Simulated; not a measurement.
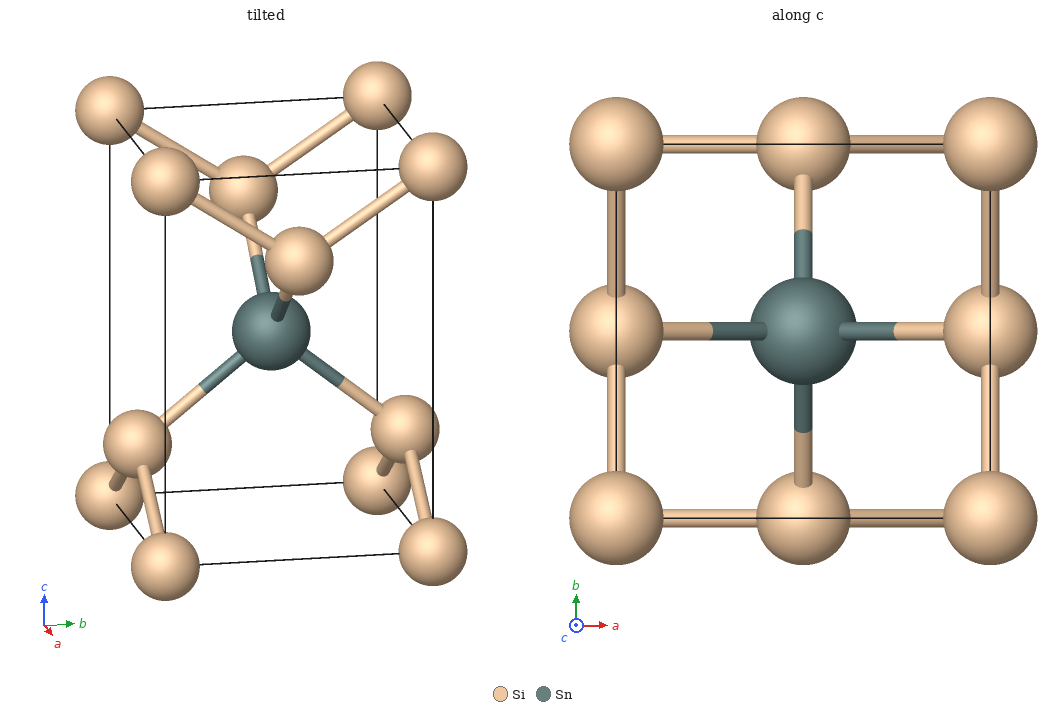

View slightly off an axis and along the c axis, drawn as a ball-and-stick model. Thin lines show the conventional unit cell, with boundary atoms drawn in all their periodic places.

Si3Sn, space group P-4m2 (No. 115), a = 4.038 Å, b = 4.038 Å, c = 5.898 Å, α = 90.00°, β = 90.00°, γ = 90.00°. Its origin is a structure type filled with these elements by a generator (whether the compound takes this form wasn't checked). The cell was then strained or its atoms displaced on purpose. The program was used for an electronic-structure calculation on it.

This one geometry was computed with an electronic-structure code (DFT, plane waves, PAW) at three levels of theory: PBE, r2SCAN and HSE06. It was relaxed with r2SCAN and then strained.

> Which level gives the highest pressure at this volume, and what does that say about its equilibrium volume?

Highest: PBE (-0.4 GPa), which points to the largest equilibrium volume. Lowest, with the smallest volume: r2SCAN (-1.9 GPa) and HSE06 (-2.1 GPa). Levels within 0.5 GPa of each other can't be told apart.

> How does the band gap change with the level of theory?

PBE: a gap of 0.15 eV, indirect; r2SCAN: a gap of 0.31 eV, indirect; HSE06: a gap of 0.67 eV, indirect.

> Collect the results in a table.

| level | cutoff (eV) | k-mesh of the run's cell | gap (eV) | pressure (GPa) |
| --- | --- | --- | --- | --- |
| PBE | 420 | 6×6×4 | 0.15 | -0.4 |
| r2SCAN | 500 | 6×6×4 | 0.31 | -1.9 |
| HSE06 | 420 | 4×4×4 | 0.67 | -2.1 |

Gaps are taken on the k-mesh, the band path or extra points of each run.

Wall time of the runs with 4 atoms in the input: PBE single point, 2.6 s; r2SCAN single point, 5.3 s; HSE06 single point, 59 s. They ran on 4 threads (processor not recorded). The times give a sense of scale, and aren't a controlled comparison. The program was a development build.
